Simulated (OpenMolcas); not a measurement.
# A ladder of methods for BHCl2 (SMILES ClBCl)

BHCl2 has 4 atoms, charge 0, and is taken as a singlet. SMILES: `ClBCl`. The coordinates come from a GFN2-xTB relaxation.

```xyz
4

Cl   -1.4971   -0.6691   -0.0161
B     0.0102    0.1176   -0.0552
Cl    1.3688   -0.5986    0.6748
H     0.1182    1.1501   -0.6036
```

Each level gives the energy change with the Cl1–B2 bond stretched from 1.701 to 2.126 Å (eV). The values are calculated.

```json
{"level": "HF/STO-3G (restricted)", "kind": "Hartree–Fock", "program": "OpenMolcas", "value (eV)": "1.15", "less FCI/STO-3G": "+0.24", "CPU time (all runs)": "3.5 s"}
{"level": "SVWN5/STO-3G (restricted)", "kind": "LDA", "program": "OpenMolcas", "value (eV)": "1.10", "less FCI/STO-3G": "+0.19", "CPU time (all runs)": "6.7 s"}
{"level": "PBE/STO-3G (restricted)", "kind": "GGA", "program": "OpenMolcas", "value (eV)": "0.92", "less FCI/STO-3G": "+0.01", "CPU time (all runs)": "7.7 s"}
{"level": "M06-2X/STO-3G (restricted)", "kind": "hybrid meta-GGA", "program": "OpenMolcas", "value (eV)": "1.10", "less FCI/STO-3G": "+0.19", "CPU time (all runs)": "8.3 s"}
{"level": "PBE0/STO-3G (restricted)", "kind": "global hybrid", "program": "OpenMolcas", "value (eV)": "1.07", "less FCI/STO-3G": "+0.16", "CPU time (all runs)": "7.3 s"}
{"level": "MP2/STO-3G (restricted)", "kind": "perturbation theory", "program": "OpenMolcas", "value (eV)": "1.02", "less FCI/STO-3G": "+0.11", "CPU time (all runs)": "3.4 s"}
{"level": "ACPF/STO-3G (restricted)", "kind": "coupled cluster or CI", "program": "OpenMolcas", "value (eV)": "0.91", "less FCI/STO-3G": "0.00", "CPU time (all runs)": "3.6 s"}
{"level": "FCI/STO-3G", "kind": "exact in the basis", "program": "OpenMolcas", "value (eV)": "0.91", "less FCI/STO-3G": "0.00", "CPU time (all runs)": "3.4 min"}
```

FCI/STO-3G is exact within its basis and frozen core, so for wave-function methods in that basis the difference is their error; functionals converge differently with the basis, so for them it is only a difference. The first shape isn't each level's own minimum. The values span 0.91 to 1.15 eV. All rows use very small basis sets, so even the best lies far from the true value. CPU times are rough (shared hosts): they show what a rung costs within a factor of a few.

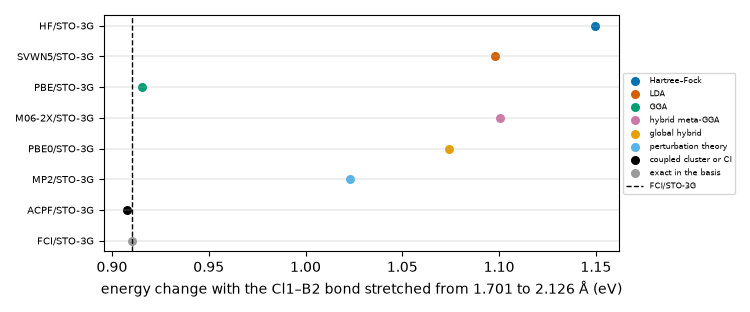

The values of the table, level by level.

Hardware for the timed runs behind this: one thread of Arm Neoverse V1. The machines were shared with other jobs.
